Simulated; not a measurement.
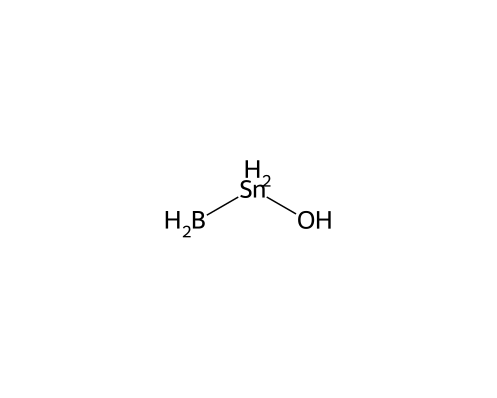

Structural formula above. Computed geometry: PBE0-D4/def2-TZVP optimisation.

What does the molecule look like in three dimensions?

The molecule is BH5OSn. SMILES: `[BH2][SnH2][OH]`. Among its groups: B–H bond. This geometry has C1 symmetry. Coordination: 1 B trigonal planar; 1 Sn tetrahedral; 1 O bent.

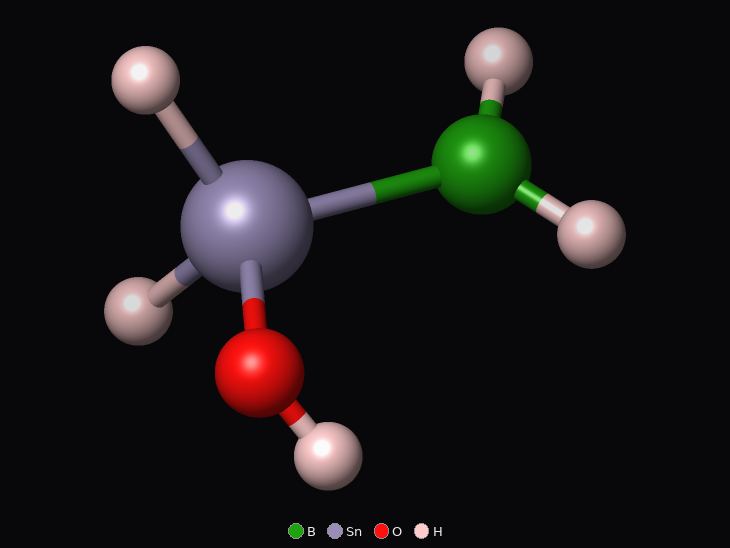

Run time: the PBE0-D4/def2-TZVP relaxation behind this (8 atoms in its input) needed 23 s (wall time) on 2 threads of Arm Neoverse V2. The host was shared with other jobs. The program was a development build.
